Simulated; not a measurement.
# The perfect AlAs wire along [110], 8 atoms a period, H-terminated, part 3 of 3

What gap, if any, does the AlAs wire along [110], 8 atoms a period, H-terminated have, and how does it change with the functional and under strain?

DFT PBE, plane waves, PAW; relaxation of a wire's period; PAW set soft_1 (the session's first sound run).

So far, band gap (eV): step 3 (the perfect wire, PBE) 1.70; step 4 (another level of theory, HSE06 PBE) 2.36; step 5 (with spin-orbit coupling, k-mesh 1×1×13, PBE spin-orbit) 1.69.

### 7. Strain along the wire, period over the relaxed period 1.1, k-mesh 1×1×14

This step: DFT PBE, plane waves, PAW; relaxation at a fixed period; PAW set soft_1.

The period is set to 1.1 times the relaxed one and the atoms relax within it: strain changes bond lengths and angles, which shifts the bands against each other. Against the first PBE run of this kind, the mesh along the wire has 14 points against 20.

The cell differs from the one that the last finished run ended in (c 4.150 → 4.565 Å).

input.yaml reads:

```yaml
crystal:
  lattice:
    - [15.764, 0.0, 0.0]
    - [0.0, 13.416, 0.0]
    - [0.0, 0.0, 4.5652966002]
  atoms:
    - { symbol: H, position: [0.403908642, 0.241346654, 0.0] }
    - { symbol: Al, position: [0.449010553, 0.347339466, 0.0] }
    - { symbol: H, position: [0.222804295, 0.604434982, 0.5] }
    - { symbol: H, position: [0.222804295, 0.395529323, 0.5] }
    - { symbol: Al, position: [0.271719932, 0.499982153, 0.5] }
    - { symbol: As, position: [0.541622148, 0.646714605, 0.5] }
    - { symbol: As, position: [0.541622148, 0.353249701, 0.5] }
    - { symbol: H, position: [0.603425149, 0.734101683, 0.5] }
    - { symbol: H, position: [0.603425149, 0.265862623, 0.5] }
    - { symbol: Al, position: [0.631761952, 0.499982153, 0.5] }
    - { symbol: As, position: [0.365587505, 0.499982153, 0.0] }
    - { symbol: H, position: [0.403908642, 0.758617652, 0.0] }
    - { symbol: Al, position: [0.449010553, 0.65262484, 0.0] }
    - { symbol: As, position: [0.722048178, 0.499982153, 0.0] }
    - { symbol: H, position: [0.785093, 0.585445275, 0.0] }
    - { symbol: H, position: [0.785093, 0.414519031, 0.0] }
kpoints:
  mp_grid: { grid: [1, 1, 14] }
  band_path: { path: ["Γ", Z], npoints: 90 }
scf:
  occupations: { method: fermi_dirac, width: 0.05 }
hamiltonian:
  xc: pbe
  pseudopotentials: { kind: paw, paw: { folder: soft_1 } }
relax:
  max_steps: 40
  f_tol: 0.02
output:
  stress: true
```

On the command line:

```sh
dft run input.yaml --threads 4 --pin off --max-ram 16384MiB --backend cpu --events-out ev --progress --plain --runs-dir out
```

Numbers of over 12 decimals in the logs are rounded to 6 here.

The log of the run:

```text
Warning: output.stress: scf.convergence.dr2_threshold = 1e-7 eV (the SCF's general default) is looser than the 1.6e-9 eV advised for a printed stress (1e-10 eV for each atom of the cell: 16). What an SCF threshold leaves in a stress goes as its square root, and in the free energy as the threshold itself, and one threshold admits the most on a small cell: [figures from the program's tests cut] Every solve of this run  [...]
[...]
Crystal: 16 atoms, lattice volume = 965.514 Å³
Basis set: ecut = 420 eV, 18943 PW (Γ), exchange–correlation on 216×180×64 points (8 copies of the dense FFT grid, shifted against one another)
Bands: 56, of which v1, the nominal top of the filled ones, is band 40 counted from 1 (39 counted from 0)
Symmetry: 4 space group operations
[...]
k-points: 8 of 14
[...]
SCF iter   1: F=—  HF=-21704.818468 eV  |F-HF|=—  |Δ(HF+E_count)|=         —  Δρ=3.15e-2  dr2=1.07e1  ethr=3.10e-3  ⟨swp⟩=8.2  Hψ=2178  notcnv=0  defer=3
[...]
SCF iter   8: F=-21701.321563 eV  HF=-21701.321563 eV  |F-HF|=2.18e-7  |Δ(HF+E_count)|=   4.74e-6  Δρ=9.12e-6  dr2=1.83e-6  ethr=1.25e-8  ⟨swp⟩=4.5  Hψ=1279  notcnv=0
SCF 1 converged in 8 iterations: F = -21701.321563 eV  dr2 = 1.83e-6
[...]
relax step   1: F+E_penalty+E_count = -21701.32156260 eV  Δ(F+E_penalty+E_count) = +0.000e0 eV  max|allowed force component| = 6.838e-1 eV/Å  Δτ_max = 0.0000 Å  (8 SCF iters, dr2 threshold 1.00e-5 eV, accepted)
[...]
SCF iter   6: F=-21701.465370 eV  HF=-21701.465371 eV  |F-HF|=7.38e-7  |Δ(HF+E_count)|=   8.20e-6  Δρ=2.12e-5  dr2=7.55e-6  ethr=3.65e-8  ⟨swp⟩=5.0  Hψ=1528  notcnv=0
SCF 2 converged in 6 iterations: F = -21701.465370 eV  dr2 = 7.55e-6
relax step   2: F+E_penalty+E_count = -21701.46537019 eV  Δ(F+E_penalty+E_count) = -1.438e-1 eV  max|allowed force component| = 3.091e-1 eV/Å  Δτ_max = 0.1937 Å  (6 SCF iters, dr2 threshold 2.92e-5 eV, accepted)
SCF iter   1: F=—  HF=-21701.517588 eV  |F-HF|=—  |Δ(HF+E_count)|=         —  Δρ=3.23e-3  dr2=8.81e-2  ethr=1.14e-3  ⟨swp⟩=3.9  Hψ=994  notcnv=0  defer=79
[...]
SCF iter   6: F=-21701.496886 eV  HF=-21701.496886 eV  |F-HF|=1.78e-7  |Δ(HF+E_count)|=   2.51e-7  Δρ=7.25e-6  dr2=7.34e-7  ethr=7.47e-9  ⟨swp⟩=5.0  Hψ=1290  notcnv=0
SCF 3 converged in 6 iterations: F = -21701.496886 eV  dr2 = 7.34e-7
relax step   3: F+E_penalty+E_count = -21701.49688586 eV  Δ(F+E_penalty+E_count) = -3.152e-2 eV  max|allowed force component| = 4.412e-2 eV/Å  Δτ_max = 0.0833 Å  (6 SCF iters, dr2 threshold 5.97e-6 eV, accepted)
[...]
relax step   4: F+E_penalty+E_count = -21701.49849457 eV  Δ(F+E_penalty+E_count) = -1.609e-3 eV  max|allowed force component| = 2.944e-2 eV/Å  Δτ_max = 0.0208 Å  (6 SCF iters, accepted)
SCF iter   1: F=—  HF=-21701.498985 eV  |F-HF|=—  |Δ(HF+E_count)|=         —  Δρ=3.71e-4  dr2=8.38e-4  ethr=1.31e-5  ⟨swp⟩=2.8  Hψ=805  notcnv=0  defer=76
[...]
SCF iter   5: F=-21701.498887 eV  HF=-21701.498887 eV  |F-HF|=1.93e-10  |Δ(HF+E_count)|=   1.16e-7  Δρ=2.52e-6  dr2=6.46e-8  ethr=1.25e-10  ⟨swp⟩=3.1  Hψ=1607  notcnv=0
SCF 5 converged in 5 iterations: F = -21701.498887 eV  dr2 = 6.46e-8
relax step   5: F+E_penalty+E_count = -21701.49888662 eV  Δ(F+E_penalty+E_count) = -3.920e-4 eV  max|allowed force component| = 9.560e-3 eV/Å  Δτ_max = 0.0122 Å  (5 SCF iters, accepted)
[...]
the band table was solved once a step of the walk had ended and its energy, with any forces and stress, was formed, with the checks that follow a solve (3013 applications of the Hamiltonian). They found nothing against the state; the energy, forces and stress were not computed again (output.eigenvalues in the input reference)
[...]
SCF converged after 5 iterations
Free energy (F): -21701.498887 eV
[...]
Internal energy: -21701.498886 eV  (E = F + TS)
E sigma→0 (E₀):  -21701.498886 eV
Entropy (-TS):   -0.000000 eV (-0.000 meV/atom)
Fermi energy:    -2.560396 eV
[...]
--- Forces (eV/Å), atoms counted from 1 ---
  atom   1  H     -0.00356735     0.00225478     0.00000000
  atom   2  Al     0.00387929    -0.00956008     0.00000000
  atom   3  H      0.00169452    -0.00013651     0.00000000
  atom   4  H      0.00169452     0.00013651     0.00000000
  atom   5  Al    -0.00049039     0.00000000     0.00000000
  atom   6  As    -0.00488731     0.00490406     0.00000000
  atom   7  As    -0.00488731    -0.00490406     0.00000000
  atom   8  H     -0.00041866    -0.00518911     0.00000000
  atom   9  H     -0.00041866     0.00518911     0.00000000
  atom  10  Al     0.00713693     0.00000000     0.00000000
  atom  11  As     0.00580552     0.00000000     0.00000000
  atom  12  H     -0.00356735    -0.00225478     0.00000000
  atom  13  Al     0.00387929     0.00956008     0.00000000
  atom  14  As    -0.00256557     0.00000000     0.00000000
  atom  15  H     -0.00159671     0.00155454     0.00000000
  atom  16  H     -0.00159671    -0.00155454     0.00000000
  max |Σ_I F_I| component: 9.41e-5 eV/Å
--- Stress (GPa, compression-positive) ---
       -0.037259       0.000000       0.000000
        0.000000       0.012978       0.000000
        0.000000       0.000000      -1.458999
  P = ⅓ Tr σ = -0.4944 GPa (-4.944 kbar)
--- Band table (eV; the first three rows and the last of 8) ---
  k-point 0: bands = [... 36 lower, -4.1798, -3.8236, -3.6370, -3.5079, -1.8811, -0.9960, -0.9871, -0.3760, ... 12 higher]
  k-point 1: bands = [... 36 lower, -4.1181, -3.8393, -3.8170, -3.3741, -1.7062, -0.8353, -0.8199, -0.2210, ... 12 higher]
  k-point 2: bands = [... 36 lower, -4.1063, -4.0200, -3.8258, -3.3005, -1.2251, -0.4199, -0.3912, 0.0807, ... 12 higher]
  k-point 7: bands = [... 36 lower, -4.3105, -4.2809, -3.9484, -3.9098, 0.1028, 0.1973, 0.2760, 0.3949, ... 12 higher]
--- Relaxed structure (5 steps of the walk, 5 accepted, 0 SCFs on fresh bases) ---
  F+E_penalty+E_count = -21701.49888662 eV   max|allowed force component| = 9.560e-3 eV/Å
  atoms:
    - { symbol: H, position: [0.411770, 0.240809, 0.0] }
    - { symbol: Al, position: [0.453230, 0.348845, 0.0] }
    - { symbol: H, position: [0.235900, 0.605413, 0.5] }
    - { symbol: H, position: [0.235900, 0.394551, 0.5] }
    - { symbol: Al, position: [0.282849, 0.499982, 0.5] }
    - { symbol: As, position: [0.535915, 0.646709, 0.5] }
    - { symbol: As, position: [0.535915, 0.353255, 0.5] }
    - { symbol: H, position: [0.599707, 0.732388, 0.5] }
    - { symbol: H, position: [0.599707, 0.267577, 0.5] }
    - { symbol: Al, position: [0.627042, 0.499982, 0.5] }
    - { symbol: As, position: [0.367230, 0.499982, 0.0] }
    - { symbol: H, position: [0.411770, 0.759156, 0.0] }
    - { symbol: Al, position: [0.453230, 0.651120, 0.0] }
    - { symbol: As, position: [0.707878, 0.499982, 0.0] }
    - { symbol: H, position: [0.772400, 0.584392, 0.0] }
    - { symbol: H, position: [0.772400, 0.415572, 0.0] }
```

Wall time 2.1 min (4 threads of Intel Xeon Platinum 8259CL at 2.50GHz (Skylake/Cascade Lake), shared host); peak memory 3.1 GiB.

Relaxation path:

| step | energy less that of the first step (eV) | largest force component (eV/Å) |
| --- | --- | --- |
| 1 | 0.0000 | 0.6838 |
| 2 | -0.1438 | 0.3091 |
| 3 | -0.1753 | 0.0441 |
| 4 | -0.1769 | 0.0294 |
| 5 | -0.1773 | 0.0096 |

Forces are held to the 4 operations that the run works with; a distortion that breaks them can't arise in this run.

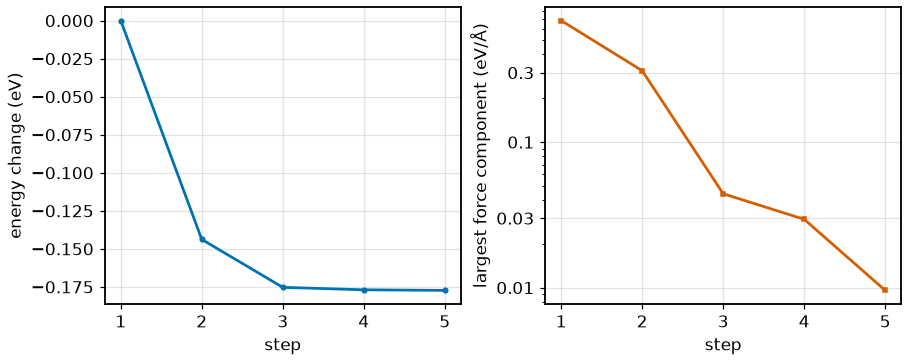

Energy and largest force along the relaxation.

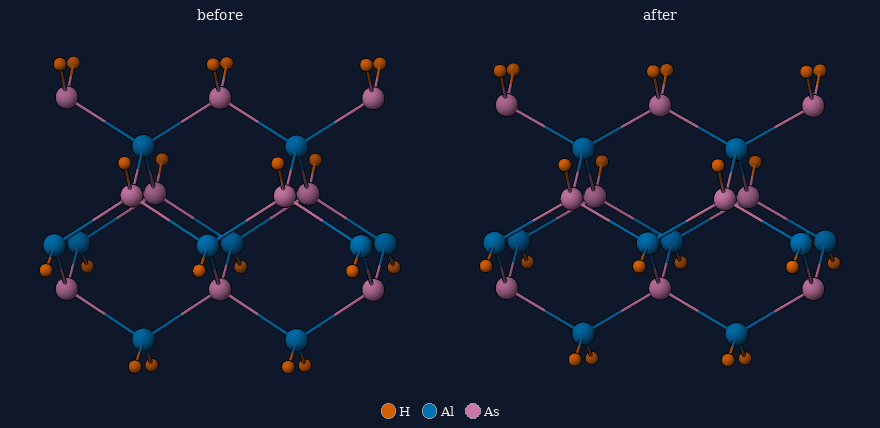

The structure before and after the relaxation, drawn at the same scale.

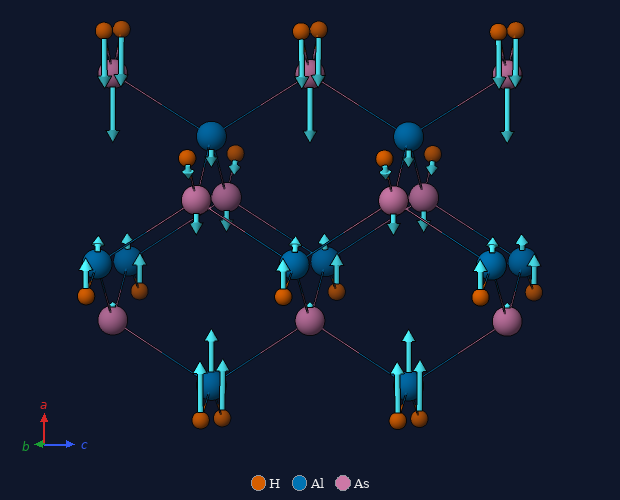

Displacements in the relaxation, exaggerated; the longest in the cell stands for 0.22 Å. 1×1×2 cells are drawn. Some periodic images of atoms are drawn too.

The atoms that moved most (Å):

| atom | dx | dy | dz | length |
| --- | --- | --- | --- | --- |
| As14 | -0.223 | 0.000 | 0.000 | 0.223 |
| H3 | 0.206 | 0.013 | 0.000 | 0.207 |
| H4 | 0.206 | -0.013 | 0.000 | 0.207 |
| H15 | -0.200 | -0.014 | 0.000 | 0.201 |
| H16 | -0.200 | 0.014 | 0.000 | 0.201 |
| Al5 | 0.175 | 0.000 | 0.000 | 0.175 |
| H1 | 0.124 | -0.007 | 0.000 | 0.124 |
| H12 | 0.124 | 0.007 | 0.000 | 0.124 |

The relaxed structure:

```xyz
16
Lattice="15.7640 0.0000 0.0000 0.0000 13.4160 0.0000 0.0000 0.0000 4.5653" Properties=species:S:1:pos:R:3
H     6.4911    3.2307    0.0000
Al    7.1447    4.6801    0.0000
H     3.7187    8.1222    2.2826
H     3.7187    5.2933    2.2826
Al    4.4588    6.7078    2.2826
As    8.4482    8.6762    2.2826
As    8.4482    4.7393    2.2826
H     9.4538    9.8257    2.2826
H     9.4538    3.5898    2.2826
Al    9.8847    6.7078    2.2826
As    5.7890    6.7078    0.0000
H     6.4911   10.1848    0.0000
Al    7.1447    8.7354    0.0000
As   11.1590    6.7078    0.0000
H    12.1761    7.8402    0.0000
H    12.1761    5.5753    0.0000
```

This step gave:

- band gap: 1.418 eV

Electronic bands along the path, in eV, zero at the Fermi level:

| point | band 37 | band 38 | band 39 | band 40 | band 41 | band 42 | band 43 | band 44 |
| --- | --- | --- | --- | --- | --- | --- | --- | --- |
| Γ | -1.62 | -1.26 | -1.08 | -0.95 | 0.68 | 1.56 | 1.57 | 2.18 |
| Z | -1.75 | -1.72 | -1.39 | -1.35 | 2.66 | 2.76 | 2.84 | 2.96 |

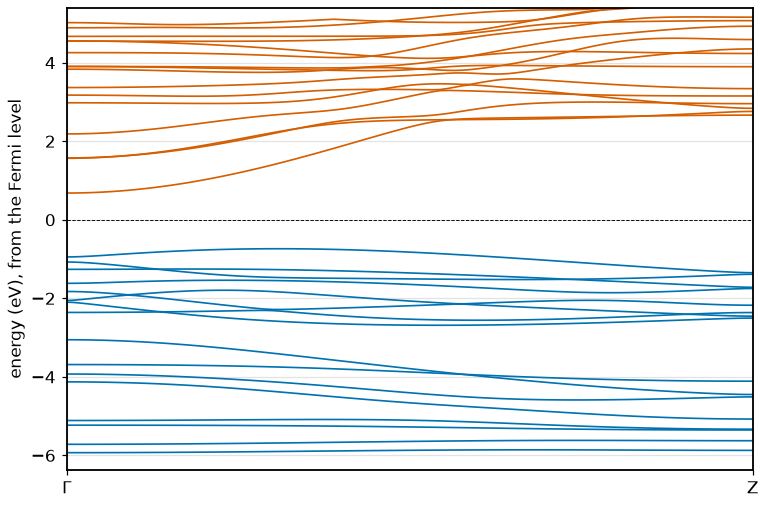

Electronic bands along the path; lines of filled and empty bands in two colours.

The gap is 1.42 eV, against 1.70 eV under PBE at the relaxed period.

### 8. At a strained period, period over the relaxed period 0.94, k-mesh 1×1×16

The period is set to 0.94 times the relaxed one and the atoms relax within it: strain changes bond lengths and angles, which shifts the bands against each other. Against the first PBE run of this kind, the mesh along the wire has 16 points against 20.

The cell differs from the one that the last finished run ended in (c 4.565 → 3.901 Å).

Changes to input.yaml since step 7:

```diff
@@ -4,3 +4,3 @@
     - [0.0, 13.416, 0.0]
-    - [0.0, 0.0, 4.5652966002]
+    - [0.0, 0.0, 3.9012534583]
   atoms:
@@ -23,3 +23,3 @@
 kpoints:
-  mp_grid: { grid: [1, 1, 14] }
+  mp_grid: { grid: [1, 1, 16] }
   band_path: { path: ["Γ", Z], npoints: 90 }
```

The log of the run:

```text
[...]
Crystal: 16 atoms, lattice volume = 825.075 Å³
Basis set: ecut = 420 eV, 16197 PW (Γ), exchange–correlation on 216×180×54 points (8 copies of the dense FFT grid, shifted against one another)
Bands: 56, of which v1, the nominal top of the filled ones, is band 40 counted from 1 (39 counted from 0)
Symmetry: 4 space group operations
[...]
- { symbol: H, position: [0.605270, 0.735551, 0.5] }
    - { symbol: H, position: [0.605270, 0.264414, 0.5] }
    - { symbol: Al, position: [0.634137, 0.499982, 0.5] }
    - { symbol: As, position: [0.364562, 0.499982, 0.0] }
    - { symbol: H, position: [0.400086, 0.758479, 0.0] }
    - { symbol: Al, position: [0.446439, 0.653245, 0.0] }
    - { symbol: As, position: [0.730233, 0.499982, 0.0] }
    - { symbol: H, position: [0.792350, 0.586082, 0.0] }
    - { symbol: H, position: [0.792350, 0.413882, 0.0] }
[key lines of the parts left out:]
SCF converged after 2 iterations
Free energy (F): -21701.724248 eV
Fermi energy:    -1.199135 eV
P = ⅓ Tr σ = 0.4222 GPa (4.222 kbar)
```

It took 1.8 min on 4 threads; peak memory 2.8 GiB.

Step by step:

| step | energy less that of the first step (eV) | largest force component (eV/Å) |
| --- | --- | --- |
| 1 | 0.0000 | 0.7111 |
| 2 | -0.1113 | 0.0907 |
| 3 | -0.1128 | 0.0156 |
| 4 | -0.1128 | 0.0158 |

Forces are held to the 4 operations that the run works with; a distortion that breaks them can't arise in this run.

The atoms that moved most (Å):

| atom | dx | dy | dz | length |
| --- | --- | --- | --- | --- |
| As14 | 0.129 | 0.000 | 0.000 | 0.129 |
| H4 | -0.117 | 0.004 | 0.000 | 0.117 |
| H3 | -0.117 | -0.004 | 0.000 | 0.117 |
| H16 | 0.114 | -0.009 | 0.000 | 0.115 |
| H15 | 0.114 | 0.009 | 0.000 | 0.115 |
| Al5 | -0.108 | 0.000 | 0.000 | 0.108 |
| H12 | -0.060 | -0.002 | 0.000 | 0.060 |
| H1 | -0.060 | 0.002 | 0.000 | 0.060 |

Final coordinates:

```xyz
16
Lattice="15.7640 0.0000 0.0000 0.0000 13.4160 0.0000 0.0000 0.0000 3.9013" Properties=species:S:1:pos:R:3
H     6.3070    3.2398    0.0000
Al    7.0377    4.6516    0.0000
H     3.3949    8.1055    1.9506
H     3.3949    5.3100    1.9506
Al    4.1755    6.7078    1.9506
As    8.5916    8.6777    1.9506
As    8.5916    4.7379    1.9506
H     9.5415    9.8681    1.9506
H     9.5415    3.5474    1.9506
Al    9.9965    6.7078    1.9506
As    5.7470    6.7078    0.0000
H     6.3070   10.1758    0.0000
Al    7.0377    8.7639    0.0000
As   11.5114    6.7078    0.0000
H    12.4906    7.8629    0.0000
H    12.4906    5.5526    0.0000
```

This step gave:

* band gap: 1.753 eV

Electronic bands along the path, in eV, zero at the Fermi level:

| point | band 37 | band 38 | band 39 | band 40 | band 41 | band 42 | band 43 | band 44 |
| --- | --- | --- | --- | --- | --- | --- | --- | --- |
| Γ | -2.11 | -2.05 | -1.89 | -0.87 | 0.88 | 1.03 | 1.23 | 1.67 |
| Z | -2.67 | -2.57 | -2.55 | -2.25 | 1.02 | 1.38 | 1.49 | 1.50 |

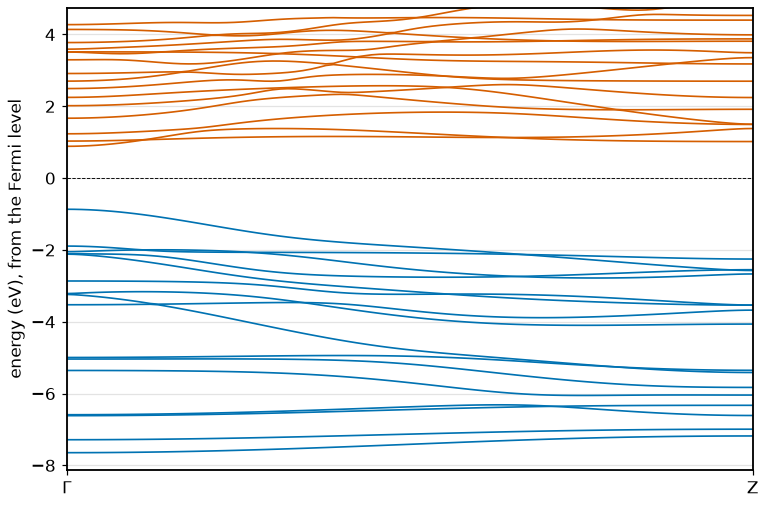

Electronic bands along the path; lines of filled and empty bands in two colours.

The gap is 1.75 eV, against 1.70 eV under PBE at the relaxed period.

### 9. Summary of results

```yaml
cell_length_pbe: 4.150 Å
gap_pbe: 1.70 eV
gap_hse06: 2.36 eV
gap_with_spin_orbit_coupling: 1.69 eV
gap_period_scaled_by_1p1: 1.42 eV
gap_period_scaled_by_0p94: 1.75 eV
```

Under PBE the cell's length is 4.15 Å, and a gap of 1.70 eV makes it a semiconductor. At the relaxed period the wire is gapped under every functional, from 1.70 eV (PBE) to 2.36 eV (HSE06). Weak screening in one dimension makes quasiparticle gaps larger than the semilocal gaps, as a rule. Strain matters: under PBE the gap goes from 1.70 eV to 1.75 eV at 0.94 times the period and 1.42 eV at 1.1 times the period. Plain hydrogen on a compound's surface is a simple closure: it may leave surface states, and facets that end in unlike atoms put a field across the wire, both of which shrink the gap. A hybrid's gap is read on a coarse mesh, without a band path.

[Logs are printed without paths, hosts, clocks, repeated set-up lines and the standing remarks that a program may print on its own settings, such as how far it seeks lower states.]

[Hosts, paths, dates, database ids (printed as entryN), source tags and the programs' standing remarks are cut or masked in the printed files.]
